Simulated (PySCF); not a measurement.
# NMR shielding calculation, with input and output: C4H16Si4

The run: NMR shielding calculation of C4H16Si4. Method and program: GIAO PBE0/pcSseg-1 NMR shielding, non-relativistic, gas phase (PySCF 2.14.0).

The geometry comes from this level: GFN2-xTB. It belongs to a series of runs on one base structure; here: H on Si replaced by nPr. Figures and captions count atoms from 1; the log counts them from 0 in places.

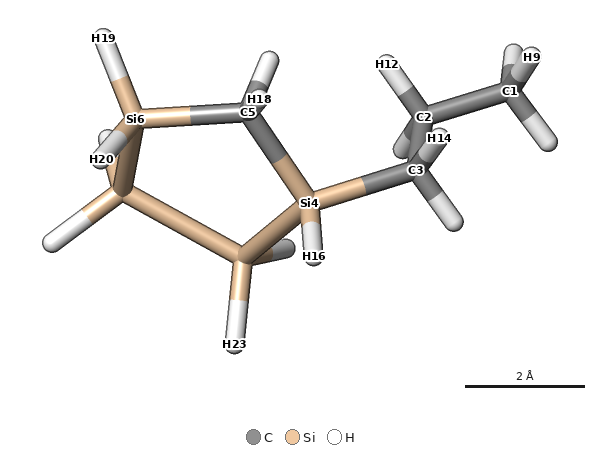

The structure as given in the input (stick view, seen at a tilt; atoms are numbered from 1 in the order of the input). Bond lengths as drawn: C–C 1.52 Å, C–H 1.09 Å, C–Si 1.91 to 1.92 Å, H–Si 1.47 to 1.48 Å and Si–Si 2.32 to 2.33 Å.

The input:
```
{"job": {"kind": "nmr", "xc": "PBE0", "basis": "pcSseg-1"}, "charge": 0, "multiplicity": 1}
C     -3.565685    -0.766470     0.221889
C     -2.069978    -0.571352    -0.002292
C     -1.677997     0.902141    -0.014906
Si     0.192950     1.186882    -0.277082
C      1.137808     0.561562     1.273278
Si     2.971480     0.072417     1.013340
Si     3.038190    -0.869383    -1.109647
Si     1.127853     0.047445    -2.084955
H     -3.866412    -0.344951     1.179292
H     -4.135086    -0.272032    -0.562701
H     -3.821325    -1.824205     0.218260
H     -1.522319    -1.091588     0.787728
H     -1.787505    -1.029917    -0.953297
H     -1.997563     1.360684     0.923479
H     -2.232679     1.406487    -0.808556
H      0.379301     2.651381    -0.334430
H      0.617094    -0.316596     1.659852
H      1.071927     1.307152     2.064865
H      3.373376    -0.774057     2.146835
H      3.779554     1.294714     1.133416
H      4.286255    -0.569891    -1.824212
H      3.023019    -2.339662    -1.071538
H      1.434314     0.945069    -3.207487
H      0.231692    -0.946069    -2.696646
```

The first line tells a small driver script what to run in PySCF; the rest is the geometry in Å.

Run on 1 CPU thread, shared host.

Launch command:
```bash
OMP_NUM_THREADS=1 python <driver script> task.json out
```

What the program printed:
```
coarse grid: 20760 points
cycle   1  E = -1319.1877383325  dE =  2.983e-01  |g| = 4.905e-01  |ddm| = 4.296e+00
cycle   2  E = -1319.1559825337  dE =  3.176e-02  |g| = 5.918e-01  |ddm| = 9.943e-01
cycle   3  E = -1319.2508546768  dE = -9.487e-02  |g| = 4.661e-02  |ddm| = 6.354e-01
cycle   4  E = -1319.2513984577  dE = -5.438e-04  |g| = 2.126e-02  |ddm| = 9.550e-02
cycle   5  E = -1319.2515222369  dE = -1.238e-04  |g| = 5.264e-03  |ddm| = 3.212e-02
cycle   6  E = -1319.2515290724  dE = -6.835e-06  |g| = 1.177e-03  |ddm| = 6.401e-03
final grid: 178488 points
cycle   7  E = -1319.2968965886  dE = -3.353e-05  |g| = 8.481e-03  |ddm| = 2.766e-02
cycle   8  E = -1319.2968855956  dE =  1.099e-05  |g| = 1.054e-02  |ddm| = 1.823e-02
cycle   9  E = -1319.2969151217  dE = -2.953e-05  |g| = 5.736e-04  |ddm| = 1.063e-02
cycle  10  E = -1319.2969151875  dE = -6.579e-08  |g| = 2.150e-04  |ddm| = 8.957e-04
cycle  11  E = -1319.2969151994  dE = -1.192e-08  |g| = 4.014e-05  |ddm| = 2.278e-04
cycle  12  E = -1319.2969151998  dE = -3.297e-10  |g| = 1.443e-05  |ddm| = 5.924e-05
```

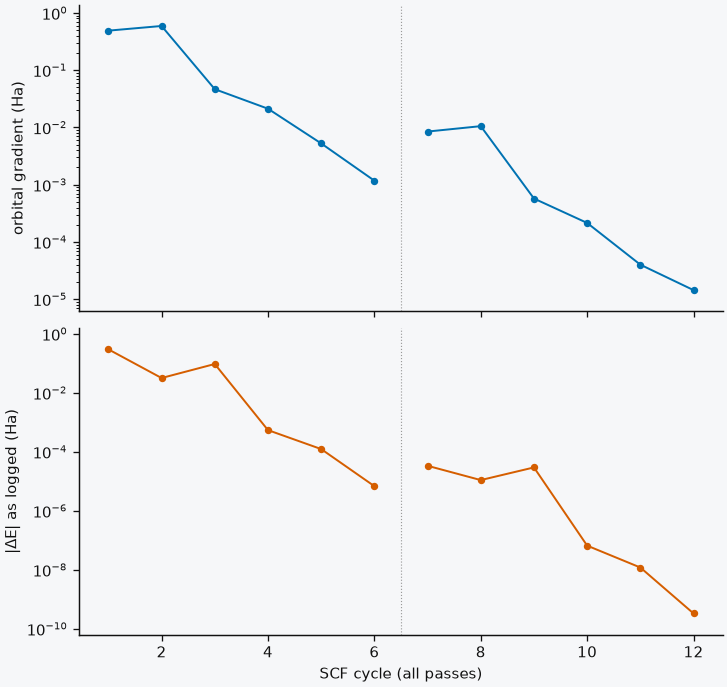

Convergence of the self-consistent field: orbital gradient and size of the energy change against the SCF cycle. The dotted line marks the change from a coarse to the final integration grid. The first 6 cycles use a coarse grid, the final grid takes over at cycle 7, and the field converges after 12 cycles in all.

```
converged SCF energy = -1319.2969151998

GIAO shielding tensors (ppm)
atom      isotropic    diamagn.    paramagn.     s11        s22        s33       span
  0 C      165.995     244.149     -78.154    151.348    158.225    188.412     37.064
  1 C      164.924     249.612     -84.688    155.592    166.504    172.677     17.085
  2 C      168.087     254.920     -86.833    159.276    164.877    180.109     20.833
  3 Si     376.861     882.019    -505.158    317.475    397.731    415.377     97.901
  4 C      195.877     260.130     -64.254    185.462    191.933    210.235     24.772
  5 Si     415.253     879.903    -464.651    361.233    411.642    472.882    111.649
  6 Si     471.362     880.947    -409.585    446.752    465.880    501.453     54.701
  7 Si     480.233     882.309    -402.076    463.011    472.067    505.621     42.610
  8 H       30.742      28.464       2.278     26.453     28.891     36.881     10.428
  9 H       30.722      28.070       2.652     26.514     28.823     36.828     10.313
 10 H       30.327      27.544       2.782     25.256     27.601     38.123     12.867
 11 H       30.517      34.739      -4.222     24.205     32.601     34.747     10.542
 12 H       30.387      34.044      -3.657     23.558     32.071     35.532     11.973
 13 H       30.850      33.916      -3.065     26.257     30.100     36.194      9.937
 14 H       30.994      33.371      -2.377     26.412     29.799     36.770     10.359
 15 H       27.183      30.978      -3.795     23.785     24.909     32.854      9.069
 16 H       31.935      35.679      -3.743     25.475     31.280     39.052     13.576
 17 H       31.352      32.248      -0.896     24.709     28.928     40.420     15.711
 18 H       27.347      28.282      -0.935     23.102     25.019     33.919     10.818
 19 H       27.715      28.796      -1.081     23.673     25.394     34.078     10.404
 20 H       28.305      29.015      -0.710     24.190     25.237     35.489     11.299
 21 H       28.263      29.522      -1.260     24.671     25.244     34.873     10.203
 22 H       28.453      30.091      -1.638     24.314     25.518     35.527     11.213
 23 H       28.343      30.692      -2.349     23.959     26.785     34.284     10.325
```

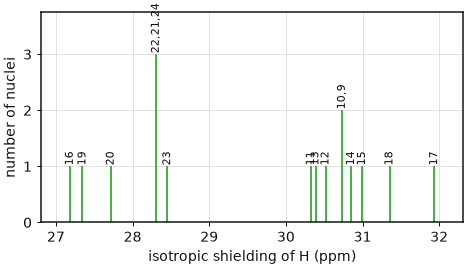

Isotropic shieldings of the hydrogen nuclei in this fixed geometry, labelled by atom number; shielding grows to the right, so chemical shift grows to the left. The least shielded is H16 (27.2 ppm), the most shielded H17 (31.9 ppm).

Summary:

| quantity | value |
| --- | --- |
| outcome | converged |
| total energy | −1319.296915 hartree |
| HOMO | −7.66 eV |
| LUMO | −0.96 eV |
| dipole moment | 1.18 D |
| isotropic shielding, C | 164.9 to 195.9 ppm |
| isotropic shielding, Si | 376.9 to 480.2 ppm |
| isotropic shielding, H | 27.2 to 31.9 ppm |
| wall time | 69 s |
| peak memory | 1.1 GiB |

Hardware: one thread of Arm Neoverse V1. The machine was shared with other jobs.
